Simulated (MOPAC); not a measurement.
# CH3ClSi (SMILES C[Si]Cl): PM6

Aim: the adiabatic ionisation energy of CH3ClSi at PM6, from 2 runs. 

The calculation is run with MOPAC 23.2.5.

5 further runs of the same task are left out: 5 set aside as unsound or not needed.

## Step 1: The structure to begin with

The species is CH3ClSi (6 atoms), meant as a singlet with charge 0. As SMILES, `C[Si]Cl`. All atoms were displaced at random from a relaxed shape. The run starts from this shape.

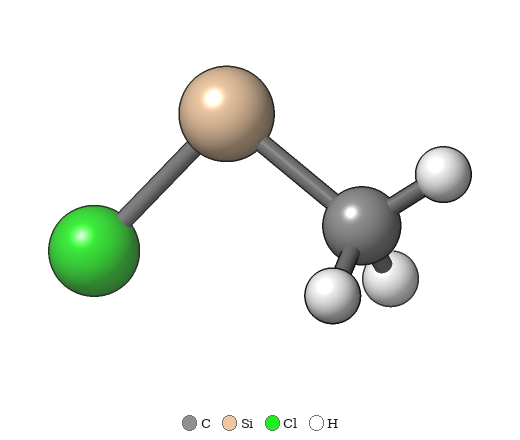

The structure, seen from a chosen angle (carbon grey, silicon light orange, chlorine green, hydrogen white).

## Step 2: A structure relaxation at PM6

Input file run.mop:

```
PM6 BONDS GRADIENTS GNORM=0.02 CYCLES=300 DISP AUX(PRECISION=6) T=10M THREADS=1
CH3ClSi

C     -0.420304 +1     0.374668 +1    -0.181496 +1
Si     0.224421 +1    -0.625242 +1     1.284933 +1
Cl     1.864001 +1    -1.543149 +1     0.313023 +1
H      0.348576 +1     1.058932 +1    -0.547489 +1
H     -1.295846 +1     0.944940 +1     0.092609 +1
H     -0.687452 +1    -0.293693 +1    -1.019023 +1
```

Launch:

```bash
$ mopac run.mop
```

run.out:

```text
MOPAC v23.2.5
PM6 CALCULATION RESULTS
[...]
 *  GNORM      - EXIT WHEN GRADIENT NORM DROPS BELOW 0.020
[...]
           Empirical Formula: C H3 Si Cl  =     6 atoms
      MOLECULAR POINT GROUP   :   Cs
[...]
 CYCLE:     1 TIME:   0.000 TIME LEFT: 10.00M  GRAD.:    20.130 HEAT:  6.093051
[...]
 CYCLE:    30 TIME:   0.000 TIME LEFT: 10.00M  GRAD.:     0.017 HEAT:  3.581673
[...]
     SCF FIELD WAS ACHIEVED
[...]
                              SUM =          3.58167 KCAL/MOL = FINAL HEAT OF FORMATION
          TOTAL ENERGY            =       -490.27070 EV
          ELECTRONIC ENERGY       =      -1112.52563 EV
          CORE-CORE REPULSION     =        622.25493 EV
          COSMO AREA              =        111.42 SQUARE ANGSTROMS
          COSMO VOLUME            =         99.97 CUBIC ANGSTROMS
          GRADIENT NORM           =          0.01742          =       0.00711 PER ATOM
          IONIZATION POTENTIAL    =          7.741440 EV
          HOMO LUMO ENERGIES (EV) =         -7.741 -1.177
          NO. OF FILLED LEVELS    =          9
          MOLECULAR WEIGHT        =         78.5732         POINT GROUP:  Cs
[...]
                             CARTESIAN COORDINATES
   1    C       -0.579235355     0.492856491    -0.180176491
   2   Si        0.320558058    -0.610243834     1.044885580
   3   Cl        1.996135796    -1.711611142     0.494768476
   4    H        0.038235392     1.314917477    -0.572031274
   5    H       -1.441535709     0.950610558     0.338658526
   6    H       -0.973936044    -0.043391355    -1.055838522
           Empirical Formula: C H3 Si Cl  =     6 atoms
      MOLECULAR POINT GROUP   :   Cs
[...]
              NET ATOMIC CHARGES AND DIPOLE CONTRIBUTIONS
  ATOM NO.   TYPE          CHARGE      No. of ELECS.   s-Pop       p-Pop       d-Pop
    1          C          -0.801765        4.8018     1.09086     3.71090
    2         Si           0.438998        3.5610     1.83242     1.28169     0.44689
    3         Cl          -0.224899        7.2249     1.99397     5.22943     0.00151
    4          H           0.193750        0.8062     0.80625
    5          H           0.200267        0.7997     0.79973
    6          H           0.193649        0.8064     0.80635
 DIPOLE           X         Y         Z       TOTAL
 POINT-CHG.    -1.507     0.762     1.174     2.056
 HYBRID        -0.165     0.734    -1.803     1.953
 SUM           -1.672     1.496    -0.629     2.330
[...]
 * JOB ENDED NORMALLY *
[...]
```

It took 0.12 s on 1 thread of Arm Neoverse N1, shared host.

Steps, from the record of the run:

| step | energy from the first frame kept (eV) | largest force (eV/Å) |
| --- | --- | --- |
| 0 | 0.0000 | 0.5419 |
| 2 | -0.0170 | 0.4595 |
| 4 | -0.0404 | 0.2613 |
| 6 | -0.0576 | 0.2678 |
| 8 | -0.0824 | 0.2852 |
| 10 | -0.1028 | 0.3449 |
| 12 | -0.1077 | 0.0620 |
| 14 | -0.1087 | 0.0455 |
| 16 | -0.1089 | 0.0110 |
| 18 | -0.1089 | 0.0161 |
| 20 | -0.1089 | 0.0037 |
| 22 | -0.1089 | 0.0011 |
| 24 | -0.1089 | 0.0016 |
| 26 | -0.1089 | 0.0006 |
| 28 | -0.1089 | 0.0006 |
| 29 | -0.1089 | 0.0004 |

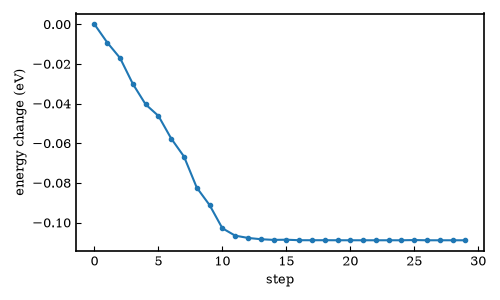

Energy along the run.

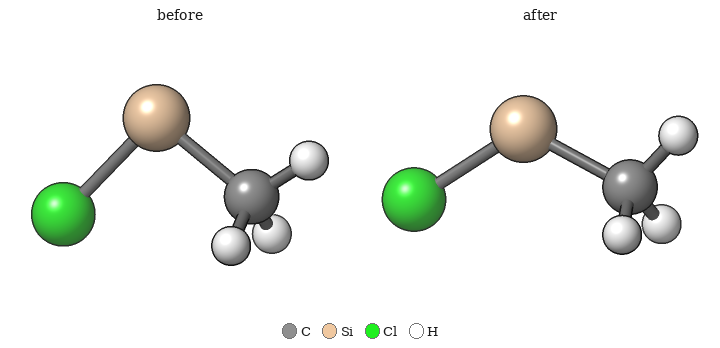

Before and after, at one scale.

After the run. Bond lengths: C1–Si2 1.878 Å, Si2–Cl3 2.079 Å, C1–H4 1.100 Å, C1–H5 1.106 Å, C1–H6 1.100 Å. Angles: C1–Si2–Cl3 121.6°, Si2–C1–H4 113.7°, Si2–C1–H5 108.1°, Si2–C1–H6 113.9°, H4–C1–H5 107.2°, H4–C1–H6 106.4°, H5–C1–H6 107.2°.

## Step 3: The doublet cation: a structure relaxation at PM6

Input file input.mop:

```
PM6 CHARGE=1 UHF DOUBLET CYCLES=300 GNORM=0.05 DISP AUX(PRECISION=6) THREADS=1
PM6 optimise

C -0.579235 1 0.492856 1 -0.180176 1
Si 0.320558 1 -0.610244 1 1.044886 1
Cl 1.996136 1 -1.711611 1 0.494768 1
H 0.038235 1 1.314917 1 -0.572031 1
H -1.441536 1 0.950611 1 0.338659 1
H -0.973936 1 -0.043391 1 -1.055839 1
```

Launch:

```bash
$ mopac input.mop
```

input.out:

```text
MOPAC v23.2.5
PM6 CALCULATION RESULTS
[...]
 *  GNORM      - EXIT WHEN GRADIENT NORM DROPS BELOW 0.050
[...]
           Empirical Formula: C H3 Si Cl  =     6 atoms
      MOLECULAR POINT GROUP   :   Cs
[...]
 CYCLE:     1 TIME:   0.008 TIME LEFT:  2.00D  GRAD.:    67.421 HEAT:  179.6330
[...]
 CYCLE:    54 TIME:   0.008 TIME LEFT:  2.00D  GRAD.:     0.027 HEAT:  171.9305
[...]
     SCF FIELD WAS ACHIEVED
[...]
                              SUM =        171.93049 KCAL/MOL = FINAL HEAT OF FORMATION
          TOTAL ENERGY            =       -482.97041 EV
          ELECTRONIC ENERGY       =      -1099.75474 EV
          CORE-CORE REPULSION     =        616.78433 EV
          COSMO AREA              =        108.84 SQUARE ANGSTROMS
          COSMO VOLUME            =         96.94 CUBIC ANGSTROMS
          GRADIENT NORM           =          0.02705          =       0.01104 PER ATOM
          IONIZATION POTENTIAL    =         13.135295 EV
          ALPHA SOMO LUMO (EV)    =        -13.135 -5.590
          BETA  SOMO LUMO (EV)    =        -16.544 -7.154
          NO. OF ALPHA ELECTRONS  =          9
          NO. OF BETA  ELECTRONS  =          8
          MOLECULAR WEIGHT        =         78.5732         POINT GROUP:  C3v
[...]
                             CARTESIAN COORDINATES
   1    C       -0.732552298     0.566943279    -0.051338828
   2   Si        0.579387211    -0.589312968     0.391712313
   3   Cl        1.988545343    -1.829815682     0.865065533
   4    H       -0.354538777     1.560208846    -0.391987510
   5    H       -1.429633282     0.793191821     0.790342194
   6    H       -1.385080885     0.203546687    -0.880554626
           Empirical Formula: C H3 Si Cl  =     6 atoms
      MOLECULAR POINT GROUP   :   C3v
[...]
              NET ATOMIC CHARGES AND DIPOLE CONTRIBUTIONS
  ATOM NO.   TYPE          CHARGE      No. of ELECS.   s-Pop       p-Pop       d-Pop
    1          C          -0.782036        4.7820     1.09013     3.69190
    2         Si           0.972533        3.0275     1.44315     1.03477     0.54954
    3         Cl           0.075311        6.9247     1.99242     4.93043     0.00184
    4          H           0.244733        0.7553     0.75527
    5          H           0.244737        0.7553     0.75526
    6          H           0.244722        0.7553     0.75528
 DIPOLE           X         Y         Z       TOTAL
 POINT-CHG.    -2.119     1.865    -0.711     2.911
 HYBRID        -0.721     0.635    -0.243     0.990
 SUM           -2.840     2.500    -0.954     3.902
[...]
                    (S**2)  =    0.754068
[...]
 * JOB ENDED NORMALLY *
[...]
```

It took 0.3 s on 1 thread of Arm Neoverse N1, shared host.

Steps, from the record of the run:

| step | energy from the first frame kept (eV) | largest force (eV/Å) |
| --- | --- | --- |
| 0 | 0.0000 | 1.8719 |
| 3 | -0.2150 | 0.3938 |
| 6 | -0.2360 | 0.3475 |
| 9 | -0.2734 | 0.2532 |
| 12 | -0.3035 | 0.2573 |
| 15 | -0.3248 | 0.1696 |
| 18 | -0.3324 | 0.1121 |
| 21 | -0.3339 | 0.0202 |
| 24 | -0.3340 | 0.0078 |
| 27 | -0.3340 | 0.0074 |
| 30 | -0.3339 | 0.0342 |
| 33 | -0.3338 | 0.0128 |
| 36 | -0.3340 | 0.0046 |
| 39 | -0.3340 | 0.0181 |
| 42 | -0.3340 | 0.0088 |
| 45 | -0.3340 | 0.0045 |
| 48 | -0.3340 | 0.0020 |
| 51 | -0.3340 | 0.0035 |
| 53 | -0.3340 | 0.0008 |

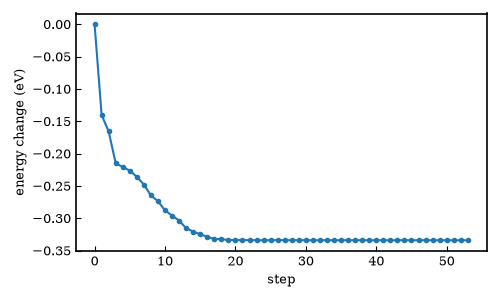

Energy along the run.

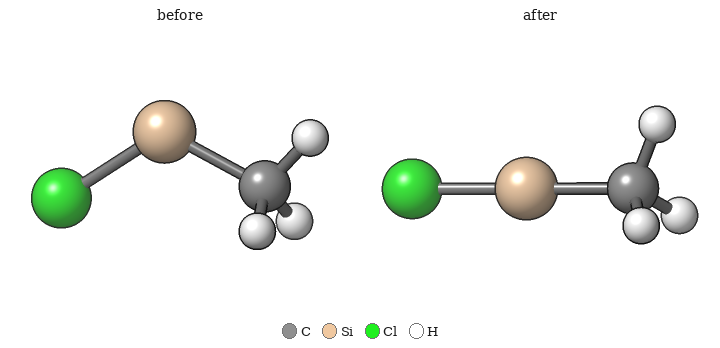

Before and after, at one scale.

After the run. Bond lengths: C1–Si2 1.804 Å, Si2–Cl3 1.936 Å, C1–H4 1.116 Å, C1–H5 1.116 Å, C1–H6 1.116 Å. Angles: C1–Si2–Cl3 179.9°, Si2–C1–H4 113.5°, Si2–C1–H5 113.5°, Si2–C1–H6 113.5°, H4–C1–H5 105.1°, H4–C1–H6 105.1°, H5–C1–H6 105.1°.

## Step 4: Outcome

Level: PM6.

| quantity | value |
| --- | --- |
| run 1, PM6: total energy at the end | -18.01712 Eh |
| run 1, PM6: dipole moment | 2.33 D |
| run 1, PM6: HOMO energy | -7.74 eV |
| run 1, PM6: LUMO energy | -1.18 eV |
| run 1, PM6: HOMO–LUMO gap | 6.56 eV |
| run 1, PM6: heat of formation | 3.6 kcal/mol |
| doublet cation: total energy at the end | -17.74884 Eh |
| doublet cation: HOMO energy (over α and β) | -13.13 eV |
| doublet cation: LUMO energy (over α and β) | -7.15 eV |
| doublet cation: heat of formation | 171.9 kcal/mol |
| doublet cation: ⟨S²⟩ | 0.754 |
| adiabatic ionisation energy (to the doublet cation, no zero-point term) | 7.300 eV |

What this shows: The adiabatic ionisation energy (to the doublet cation, no zero-point term) is 7.30 eV (704 kJ/mol). The optimisation (run 1, PM6) took 29 steps and changed the energy by -0.109 eV. The optimisation (doublet cation) took 53 steps and changed the energy by -0.334 eV.
